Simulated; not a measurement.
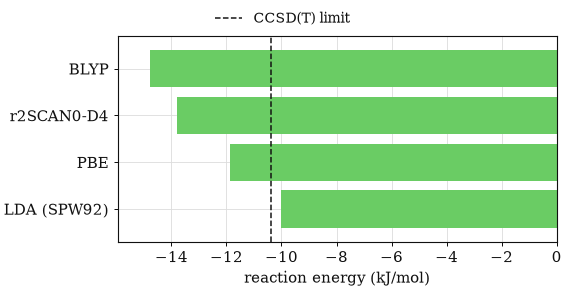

Electronic reaction energy of C₂H₇MgN (C[N](C)[MgH]) + NH₃ (N) → MgNH₃ ([NH2][MgH]) + C₂H₇N (CNC) (SMILES in brackets) at several levels (functionals in def2-TZVPP unless a basis is named), isolated molecules at PBE0-D4 triple-zeta geometries, minima by their frequencies, no zero-point or thermal terms. The line is frozen-core CCSD(T) at the basis limit (MP2 extrapolated from triple and quadruple zeta, plus CCSD(T) less MP2 in a smaller set). No dispersion term is added to BLYP and PBE.

Q: What range do the values span, the line included?

A: From −14.8 kJ/mol (BLYP) to −10.0 kJ/mol (LDA (SPW92)).

Q: Which level comes closest to the line (CCSD(T) limit), and which misses most?

A: Closest LDA (SPW92) (−10.0 kJ/mol), against −10.4 kJ/mol; farthest BLYP (−14.8 kJ/mol).

Known limits of this run: outer-core shells are correlated without core-valence functions, which makes the correlated values less sure.
